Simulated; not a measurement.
## AlH2F2: molecular dynamics (part 1 of 3)

- system: AlH2F2, multiplicity 2
- method: UKS PBE/def2-SVP

It belongs to a series of runs on one base structure; here: dynamics from the highest image of the converged band.

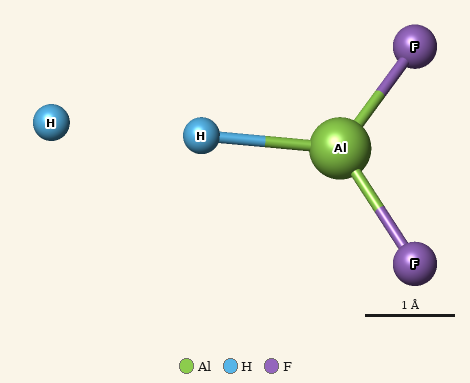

Figure 1. The input geometry (ball-and-stick view, seen at a tilt). Sticks mark near contacts. Bond lengths as drawn: Al–F 1.67 Å and Al–H 1.60 Å.

Summary

| quantity | value |
| --- | --- |
| outcome | finished |
| mean temperature over the second half | 800 K |
| trajectory | 200 steps, 100 fs |
| ensemble | nve |
| temperature in the input | 100.0 K |
| time step | 0.5 fs |
| potential energy (last step) | −12049.1536 eV |
| mean-field energy (last step) | −12049.1536 eV |
| ⟨S²⟩ (last step) | 0.754 |
| largest force (length of the vector) (last step) | 1.685 eV/Å |
| hardware | 1 thread of Arm Neoverse V2, 24 GiB of memory available, shared host |
| wall time | 5.6 min |
| peak memory | 0.1 GiB |

Remarks

So short a trajectory is not equilibrated.

The input
```yaml
crystal:
  periodic: [false, false, false]
  atoms:
    - { symbol: Al, position_ang: [-6.0e-06, 0.001069, -0.061829] }
    - { symbol: H, position_ang: [-2.0e-05, 0.005295, 1.536073] }
    - { symbol: F, position_ang: [1.429836, -0.001476, -0.923938] }
    - { symbol: F, position_ang: [-1.42983, -0.001476, -0.923967] }
    - { symbol: H, position_ang: [2.0e-05, -0.003412, 3.263661] }
magnetization:
  spin_polarized: true
  initial_magnetization: 1
basis:
  gaussian: { orbitals: def2-SVP }
hamiltonian:
  xc: pbe
md:
  timestep: 0.5
  n_steps: 200
  ensemble: nve
  temperature: 100.0
  initial_velocities: maxwell_boltzmann
  seed: 3184
```

Command:
```bash
dft run input.yaml --threads 1 --pin off --max-ram 2048MiB --backend cpu --events-out ev --progress --plain --runs-dir out
```

Log
```
Engine: dft, aarch64-unknown-linux-gnu
Functional definition: PBE
  parameter kappa = 0.804
  parameter beta = 0.06672455060314922
  exchange = pbe_x(kappa = kappa, mu = beta*pi^2/3)
  correlation = pbe_c(beta = beta)
605 factors; their error is unknown
mean field evaluation 1: about -12044.5000 eV, gradient 3.6e1 eV
mean field evaluation 2: about -12022.8440 eV, gradient 8.9e1 eV
mean field evaluation 4: about -12048.7320 eV, gradient 1.6e0 eV
mean field evaluation 8: about -12048.7185 eV, gradient 2.1e-2 eV
mean field -12048.71847430 eV, -442.7822370159 hartree, gradient 3.3e-5 eV, S^2 0.751584; 0 other end points of the search recorded, 0 dependent functions left out
the calculation of the forces begins
reference -12048.71851580 eV, -442.7822385410 hartree; 17, 16 occupied and 39, 40 virtual orbitals, 605 factors
md step     0: t =     0.00 fs  T =   100.0 K  F+E_penalty+E_count = -12048.71847430 eV  E_kin = 0.038778 eV  conserved = -12048.67969630 eV  (24 SCF iters)
these checks for a lower state are left out or cut short: starts, cluster_reference, orbital_swaps, neighbouring_geometries, increment
605 factors; their error is unknown
mean field evaluation 16: about -12048.7183 eV, gradient 1.3e-1 eV
mean field -12048.71836802 eV, -442.7822331100 hartree, gradient 1.0e-5 eV, S^2 0.751585; 0 other end points of the search recorded, 0 dependent functions left out
the calculation of the forces begins
reference -12048.71840949 eV, -442.7822346342 hartree; 17, 16 occupied and 39, 40 virtual orbitals, 605 factors
md step     1: t =     0.50 fs  T =    99.7 K  F+E_penalty+E_count = -12048.71836802 eV  E_kin = 0.038672 eV  conserved = -12048.67969579 eV  (23 SCF iters)
[... from here on the SCF iterations and repeated set-up lines of each step are left out, up to the last step ...]
md step     2: t =     1.00 fs  T =    98.8 K  F+E_penalty+E_count = -12048.71801861 eV  E_kin = 0.038324 eV  conserved = -12048.67969461 eV  (23 SCF iters)
md step     3: t =     1.50 fs  T =    97.4 K  F+E_penalty+E_count = -12048.71744415 eV  E_kin = 0.037751 eV  conserved = -12048.67969285 eV  (23 SCF iters)
md step     4: t =     2.00 fs  T =    95.4 K  F+E_penalty+E_count = -12048.71667191 eV  E_kin = 0.036981 eV  conserved = -12048.67969065 eV  (23 SCF iters)
md step     5: t =     2.50 fs  T =    93.0 K  F+E_penalty+E_count = -12048.71573637 eV  E_kin = 0.036048 eV  conserved = -12048.67968816 eV  (23 SCF iters)
md step     6: t =     3.00 fs  T =    90.2 K  F+E_penalty+E_count = -12048.71467661 eV  E_kin = 0.034991 eV  conserved = -12048.67968556 eV  (23 SCF iters)
md step     7: t =     3.50 fs  T =    87.3 K  F+E_penalty+E_count = -12048.71353360 eV  E_kin = 0.033851 eV  conserved = -12048.67968303 eV  (24 SCF iters)
md step     8: t =     4.00 fs  T =    84.2 K  F+E_penalty+E_count = -12048.71234741 eV  E_kin = 0.032667 eV  conserved = -12048.67968073 eV  (22 SCF iters)
md step     9: t =     4.50 fs  T =    81.2 K  F+E_penalty+E_count = -12048.71115468 eV  E_kin = 0.031476 eV  conserved = -12048.67967875 eV  (22 SCF iters)
md step    10: t =     5.00 fs  T =    78.2 K  F+E_penalty+E_count = -12048.70998687 eV  E_kin = 0.030310 eV  conserved = -12048.67967719 eV  (22 SCF iters)
md step    11: t =     5.50 fs  T =    75.3 K  F+E_penalty+E_count = -12048.70886898 eV  E_kin = 0.029193 eV  conserved = -12048.67967605 eV  (23 SCF iters)
md step    12: t =     6.00 fs  T =    72.6 K  F+E_penalty+E_count = -12048.70781923 eV  E_kin = 0.028144 eV  conserved = -12048.67967532 eV  (23 SCF iters)
md step    13: t =     6.50 fs  T =    70.1 K  F+E_penalty+E_count = -12048.70684939 eV  E_kin = 0.027174 eV  conserved = -12048.67967494 eV  (23 SCF iters)
md step    14: t =     7.00 fs  T =    67.8 K  F+E_penalty+E_count = -12048.70596587 eV  E_kin = 0.026291 eV  conserved = -12048.67967479 eV  (23 SCF iters)
md step    15: t =     7.50 fs  T =    65.7 K  F+E_penalty+E_count = -12048.70517116 eV  E_kin = 0.025496 eV  conserved = -12048.67967480 eV  (23 SCF iters)
md step    16: t =     8.00 fs  T =    63.9 K  F+E_penalty+E_count = -12048.70446546 eV  E_kin = 0.024791 eV  conserved = -12048.67967485 eV  (23 SCF iters)
md step    17: t =     8.50 fs  T =    62.3 K  F+E_penalty+E_count = -12048.70384825 eV  E_kin = 0.024173 eV  conserved = -12048.67967484 eV  (23 SCF iters)
md step    18: t =     9.00 fs  T =    61.0 K  F+E_penalty+E_count = -12048.70331974 eV  E_kin = 0.023645 eV  conserved = -12048.67967473 eV  (23 SCF iters)
md step    19: t =     9.50 fs  T =    59.8 K  F+E_penalty+E_count = -12048.70288167 eV  E_kin = 0.023207 eV  conserved = -12048.67967448 eV  (23 SCF iters)
md step    20: t =    10.00 fs  T =    59.0 K  F+E_penalty+E_count = -12048.70253781 eV  E_kin = 0.022864 eV  conserved = -12048.67967411 eV  (25 SCF iters)
md step    21: t =    10.50 fs  T =    58.3 K  F+E_penalty+E_count = -12048.70229394 eV  E_kin = 0.022620 eV  conserved = -12048.67967365 eV  (23 SCF iters)
md step    22: t =    11.00 fs  T =    58.0 K  F+E_penalty+E_count = -12048.70215725 eV  E_kin = 0.022484 eV  conserved = -12048.67967314 eV  (23 SCF iters)
md step    23: t =    11.50 fs  T =    57.9 K  F+E_penalty+E_count = -12048.70213563 eV  E_kin = 0.022463 eV  conserved = -12048.67967267 eV  (23 SCF iters)
md step    24: t =    12.00 fs  T =    58.2 K  F+E_penalty+E_count = -12048.70223650 eV  E_kin = 0.022564 eV  conserved = -12048.67967229 eV  (23 SCF iters)
md step    25: t =    12.50 fs  T =    58.8 K  F+E_penalty+E_count = -12048.70246575 eV  E_kin = 0.022794 eV  conserved = -12048.67967209 eV  (23 SCF iters)
md step    26: t =    13.00 fs  T =    59.7 K  F+E_penalty+E_count = -12048.70282658 eV  E_kin = 0.023154 eV  conserved = -12048.67967211 eV  (23 SCF iters)
md step    27: t =    13.50 fs  T =    61.0 K  F+E_penalty+E_count = -12048.70331856 eV  E_kin = 0.023646 eV  conserved = -12048.67967242 eV  (23 SCF iters)
md step    28: t =    14.00 fs  T =    62.6 K  F+E_penalty+E_count = -12048.70393690 eV  E_kin = 0.024264 eV  conserved = -12048.67967303 eV  (23 SCF iters)
md step    29: t =    14.50 fs  T =    64.5 K  F+E_penalty+E_count = -12048.70467197 eV  E_kin = 0.024998 eV  conserved = -12048.67967395 eV  (23 SCF iters)
md step    30: t =    15.00 fs  T =    66.6 K  F+E_penalty+E_count = -12048.70550925 eV  E_kin = 0.025834 eV  conserved = -12048.67967517 eV  (22 SCF iters)
md step    31: t =    15.50 fs  T =    69.0 K  F+E_penalty+E_count = -12048.70642948 eV  E_kin = 0.026753 eV  conserved = -12048.67967665 eV  (23 SCF iters)
md step    32: t =    16.00 fs  T =    71.5 K  F+E_penalty+E_count = -12048.70740926 eV  E_kin = 0.027731 eV  conserved = -12048.67967834 eV  (24 SCF iters)
md step    33: t =    16.50 fs  T =    74.1 K  F+E_penalty+E_count = -12048.70842191 eV  E_kin = 0.028742 eV  conserved = -12048.67968014 eV  (24 SCF iters)
md step    34: t =    17.00 fs  T =    76.7 K  F+E_penalty+E_count = -12048.70943868 eV  E_kin = 0.029757 eV  conserved = -12048.67968202 eV  (24 SCF iters)
md step    35: t =    17.50 fs  T =    79.3 K  F+E_penalty+E_count = -12048.71042999 eV  E_kin = 0.030746 eV  conserved = -12048.67968384 eV  (24 SCF iters)
md step    36: t =    18.00 fs  T =    81.7 K  F+E_penalty+E_count = -12048.71136707 eV  E_kin = 0.031682 eV  conserved = -12048.67968553 eV  (24 SCF iters)
md step    37: t =    18.50 fs  T =    83.9 K  F+E_penalty+E_count = -12048.71222349 eV  E_kin = 0.032537 eV  conserved = -12048.67968696 eV  (24 SCF iters)
md step    38: t =    19.00 fs  T =    85.8 K  F+E_penalty+E_count = -12048.71297680 eV  E_kin = 0.033289 eV  conserved = -12048.67968806 eV  (24 SCF iters)
md step    39: t =    19.50 fs  T =    87.5 K  F+E_penalty+E_count = -12048.71360998 eV  E_kin = 0.033921 eV  conserved = -12048.67968876 eV  (24 SCF iters)
md step    40: t =    20.00 fs  T =    88.8 K  F+E_penalty+E_count = -12048.71411267 eV  E_kin = 0.034424 eV  conserved = -12048.67968893 eV  (23 SCF iters)
md step    41: t =    20.50 fs  T =    89.7 K  F+E_penalty+E_count = -12048.71448231 eV  E_kin = 0.034794 eV  conserved = -12048.67968859 eV  (23 SCF iters)
md step    42: t =    21.00 fs  T =    90.4 K  F+E_penalty+E_count = -12048.71472461 eV  E_kin = 0.035037 eV  conserved = -12048.67968773 eV  (26 SCF iters)
md step    43: t =    21.50 fs  T =    90.7 K  F+E_penalty+E_count = -12048.71485385 eV  E_kin = 0.035168 eV  conserved = -12048.67968635 eV  (23 SCF iters)
md step    44: t =    22.00 fs  T =    90.8 K  F+E_penalty+E_count = -12048.71489267 eV  E_kin = 0.035208 eV  conserved = -12048.67968447 eV  (22 SCF iters)
md step    45: t =    22.50 fs  T =    90.7 K  F+E_penalty+E_count = -12048.71487158 eV  E_kin = 0.035189 eV  conserved = -12048.67968215 eV  (22 SCF iters)
md step    46: t =    23.00 fs  T =    90.6 K  F+E_penalty+E_count = -12048.71482810 eV  E_kin = 0.035149 eV  conserved = -12048.67967944 eV  (22 SCF iters)
md step    47: t =    23.50 fs  T =    90.6 K  F+E_penalty+E_count = -12048.71480568 eV  E_kin = 0.035129 eV  conserved = -12048.67967635 eV  (22 SCF iters)
md step    48: t =    24.00 fs  T =    90.7 K  F+E_penalty+E_count = -12048.71485318 eV  E_kin = 0.035180 eV  conserved = -12048.67967315 eV  (23 SCF iters)
md step    49: t =    24.50 fs  T =    91.2 K  F+E_penalty+E_count = -12048.71502315 eV  E_kin = 0.035354 eV  conserved = -12048.67966956 eV  (23 SCF iters)
md step    50: t =    25.00 fs  T =    92.1 K  F+E_penalty+E_count = -12048.71537242 eV  E_kin = 0.035707 eV  conserved = -12048.67966568 eV  (23 SCF iters)
md step    51: t =    25.50 fs  T =    93.6 K  F+E_penalty+E_count = -12048.71596181 eV  E_kin = 0.036300 eV  conserved = -12048.67966148 eV  (23 SCF iters)
md step    52: t =    26.00 fs  T =    95.9 K  F+E_penalty+E_count = -12048.71685708 eV  E_kin = 0.037200 eV  conserved = -12048.67965678 eV  (22 SCF iters)
md step    53: t =    26.50 fs  T =    99.2 K  F+E_penalty+E_count = -12048.71813103 eV  E_kin = 0.038480 eV  conserved = -12048.67965137 eV  (23 SCF iters)
md step    54: t =    27.00 fs  T =   103.7 K  F+E_penalty+E_count = -12048.71986656 eV  E_kin = 0.040222 eV  conserved = -12048.67964492 eV  (24 SCF iters)
md step    55: t =    27.50 fs  T =   109.7 K  F+E_penalty+E_count = -12048.72216132 eV  E_kin = 0.042524 eV  conserved = -12048.67963701 eV  (24 SCF iters)
md step    56: t =    28.00 fs  T =   117.4 K  F+E_penalty+E_count = -12048.72513414 eV  E_kin = 0.045507 eV  conserved = -12048.67962704 eV  (24 SCF iters)
md step    57: t =    28.50 fs  T =   127.2 K  F+E_penalty+E_count = -12048.72893387 eV  E_kin = 0.049320 eV  conserved = -12048.67961421 eV  (24 SCF iters)
md step    58: t =    29.00 fs  T =   139.7 K  F+E_penalty+E_count = -12048.73375154 eV  E_kin = 0.054154 eV  conserved = -12048.67959743 eV  (24 SCF iters)
md step    59: t =    29.50 fs  T =   155.4 K  F+E_penalty+E_count = -12048.73983701 eV  E_kin = 0.060262 eV  conserved = -12048.67957524 eV  (28 SCF iters)
md step    60: t =    30.00 fs  T =   175.3 K  F+E_penalty+E_count = -12048.74752178 eV  E_kin = 0.067976 eV  conserved = -12048.67954545 eV  (28 SCF iters)
md step    61: t =    30.50 fs  T =   200.5 K  F+E_penalty+E_count = -12048.75725140 eV  E_kin = 0.077746 eV  conserved = -12048.67950521 eV  (28 SCF iters)
md step    62: t =    31.00 fs  T =   232.6 K  F+E_penalty+E_count = -12048.76962972 eV  E_kin = 0.090179 eV  conserved = -12048.67945064 eV  (28 SCF iters)
md step    63: t =    31.50 fs  T =   273.6 K  F+E_penalty+E_count = -12048.78547974 eV  E_kin = 0.106103 eV  conserved = -12048.67937669 eV  (27 SCF iters)
md step    64: t =    32.00 fs  T =   326.6 K  F+E_penalty+E_count = -12048.80592349 eV  E_kin = 0.126646 eV  conserved = -12048.67927758 eV  (26 SCF iters)
md step    65: t =    32.50 fs  T =   395.4 K  F+E_penalty+E_count = -12048.83247665 eV  E_kin = 0.153328 eV  conserved = -12048.67914865 eV  (27 SCF iters)
md step    66: t =    33.00 fs  T =   485.2 K  F+E_penalty+E_count = -12048.86713334 eV  E_kin = 0.188141 eV  conserved = -12048.67899200 eV  (27 SCF iters)
md step    67: t =    33.50 fs  T =   602.2 K  F+E_penalty+E_count = -12048.91236048 eV  E_kin = 0.233529 eV  conserved = -12048.67883172 eV  (27 SCF iters)
md step    68: t =    34.00 fs  T =   753.1 K  F+E_penalty+E_count = -12048.97078327 eV  E_kin = 0.292033 eV  conserved = -12048.67875044 eV  (28 SCF iters)
md step    69: t =    34.50 fs  T =   941.5 K  F+E_penalty+E_count = -12049.04404574 eV  E_kin = 0.365083 eV  conserved = -12048.67896234 eV  (27 SCF iters)
md step    70: t =    35.00 fs  T =  1160.2 K  F+E_penalty+E_count = -12049.12983722 eV  E_kin = 0.449912 eV  conserved = -12048.67992525 eV  (46 SCF iters)
md step    71: t =    35.50 fs  T =  1375.2 K  F+E_penalty+E_count = -12049.21565828 eV  E_kin = 0.533266 eV  conserved = -12048.68239197 eV  (45 SCF iters)
md step    72: t =    36.00 fs  T =  1501.8 K  F+E_penalty+E_count = -12049.26931361 eV  E_kin = 0.582358 eV  conserved = -12048.68695515 eV  (27 SCF iters)
md step    73: t =    36.50 fs  T =  1399.0 K  F+E_penalty+E_count = -12049.23454207 eV  E_kin = 0.542490 eV  conserved = -12048.69205228 eV  (27 SCF iters)
md step    74: t =    37.00 fs  T =   957.8 K  F+E_penalty+E_count = -12049.06206820 eV  E_kin = 0.371432 eV  conserved = -12048.69063666 eV  (27 SCF iters)
md step    75: t =    37.50 fs  T =   349.4 K  F+E_penalty+E_count = -12048.81162005 eV  E_kin = 0.135493 eV  conserved = -12048.67612664 eV  (26 SCF iters)
md step    76: t =    38.00 fs  T =   108.0 K  F+E_penalty+E_count = -12048.70859024 eV  E_kin = 0.041898 eV  conserved = -12048.66669185 eV  (25 SCF iters)
md step    77: t =    38.50 fs  T =   515.9 K  F+E_penalty+E_count = -12048.88018728 eV  E_kin = 0.200047 eV  conserved = -12048.68014053 eV  (25 SCF iters)
md step    78: t =    39.00 fs  T =  1159.0 K  F+E_penalty+E_count = -12049.14173619 eV  E_kin = 0.449439 eV  conserved = -12048.69229732 eV  (26 SCF iters)
md step    79: t =    39.50 fs  T =  1550.4 K  F+E_penalty+E_count = -12049.29273584 eV  E_kin = 0.601205 eV  conserved = -12048.69153126 eV  (26 SCF iters)
md step    80: t =    40.00 fs  T =  1600.9 K  F+E_penalty+E_count = -12049.30702812 eV  E_kin = 0.620798 eV  conserved = -12048.68623054 eV  (26 SCF iters)
md step    81: t =    40.50 fs  T =  1442.7 K  F+E_penalty+E_count = -12049.24155861 eV  E_kin = 0.559469 eV  conserved = -12048.68208975 eV  (29 SCF iters)
md step    82: t =    41.00 fs  T =  1209.7 K  F+E_penalty+E_count = -12049.14906365 eV  E_kin = 0.469114 eV  conserved = -12048.67995004 eV  (30 SCF iters)
md step    83: t =    41.50 fs  T =   977.2 K  F+E_penalty+E_count = -12049.05805470 eV  E_kin = 0.378927 eV  conserved = -12048.67912813 eV  (29 SCF iters)
md step    84: t =    42.00 fs  T =   774.7 K  F+E_penalty+E_count = -12048.97937054 eV  E_kin = 0.300425 eV  conserved = -12048.67894512 eV  (27 SCF iters)
md step    85: t =    42.50 fs  T =   608.6 K  F+E_penalty+E_count = -12048.91500224 eV  E_kin = 0.235993 eV  conserved = -12048.67900915 eV  (29 SCF iters)
md step    86: t =    43.00 fs  T =   475.5 K  F+E_penalty+E_count = -12048.86353649 eV  E_kin = 0.184398 eV  conserved = -12048.67913881 eV  (29 SCF iters)
md step    87: t =    43.50 fs  T =   370.0 K  F+E_penalty+E_count = -12048.82272897 eV  E_kin = 0.143466 eV  conserved = -12048.67926322 eV  (29 SCF iters)
md step    88: t =    44.00 fs  T =   286.6 K  F+E_penalty+E_count = -12048.79050917 eV  E_kin = 0.111148 eV  conserved = -12048.67936069 eV  (30 SCF iters)
md step    89: t =    44.50 fs  T =   221.4 K  F+E_penalty+E_count = -12048.76527779 eV  E_kin = 0.085850 eV  conserved = -12048.67942815 eV  (30 SCF iters)
md step    90: t =    45.00 fs  T =   171.4 K  F+E_penalty+E_count = -12048.74593473 eV  E_kin = 0.066467 eV  conserved = -12048.67946821 eV  (24 SCF iters)
md step    91: t =    45.50 fs  T =   135.0 K  F+E_penalty+E_count = -12048.73182873 eV  E_kin = 0.052345 eV  conserved = -12048.67948391 eV  (23 SCF iters)
md step    92: t =    46.00 fs  T =   111.5 K  F+E_penalty+E_count = -12048.72270487 eV  E_kin = 0.043228 eV  conserved = -12048.67947667 eV  (23 SCF iters)
md step    93: t =    46.50 fs  T =   101.2 K  F+E_penalty+E_count = -12048.71867888 eV  E_kin = 0.039233 eV  conserved = -12048.67944557 eV  (24 SCF iters)
md step    94: t =    47.00 fs  T =   105.4 K  F+E_penalty+E_count = -12048.72025016 eV  E_kin = 0.040863 eV  conserved = -12048.67938690 eV  (25 SCF iters)
md step    95: t =    47.50 fs  T =   126.5 K  F+E_penalty+E_count = -12048.72836000 eV  E_kin = 0.049066 eV  conserved = -12048.67929374 eV  (24 SCF iters)
md step    96: t =    48.00 fs  T =   168.5 K  F+E_penalty+E_count = -12048.74450041 eV  E_kin = 0.065344 eV  conserved = -12048.67915651 eV  (30 SCF iters)
md step    97: t =    48.50 fs  T =   237.0 K  F+E_penalty+E_count = -12048.77086954 eV  E_kin = 0.091905 eV  conserved = -12048.67896477 eV  (30 SCF iters)
md step    98: t =    49.00 fs  T =   340.0 K  F+E_penalty+E_count = -12048.81054368 eV  E_kin = 0.131828 eV  conserved = -12048.67871537 eV  (29 SCF iters)
md step    99: t =    49.50 fs  T =   487.7 K  F+E_penalty+E_count = -12048.86754912 eV  E_kin = 0.189114 eV  conserved = -12048.67843463 eV  (29 SCF iters)
md step   100: t =    50.00 fs  T =   691.8 K  F+E_penalty+E_count = -12048.94650671 eV  E_kin = 0.268274 eV  conserved = -12048.67823314 eV  (28 SCF iters)
md step   101: t =    50.50 fs  T =   960.9 K  F+E_penalty+E_count = -12049.05105149 eV  E_kin = 0.372632 eV  conserved = -12048.67841980 eV  (27 SCF iters)
md step   102: t =    51.00 fs  T =  1288.7 K  F+E_penalty+E_count = -12049.17941455 eV  E_kin = 0.499729 eV  conserved = -12048.67968568 eV  (48 SCF iters)
md step   103: t =    51.50 fs  T =  1628.5 K  F+E_penalty+E_count = -12049.31475015 eV  E_kin = 0.631518 eV  conserved = -12048.68323253 eV  (47 SCF iters)
md step   104: t =    52.00 fs  T =  1854.9 K  F+E_penalty+E_count = -12049.40948624 eV  E_kin = 0.719311 eV  conserved = -12048.69017495 eV  (27 SCF iters)
```
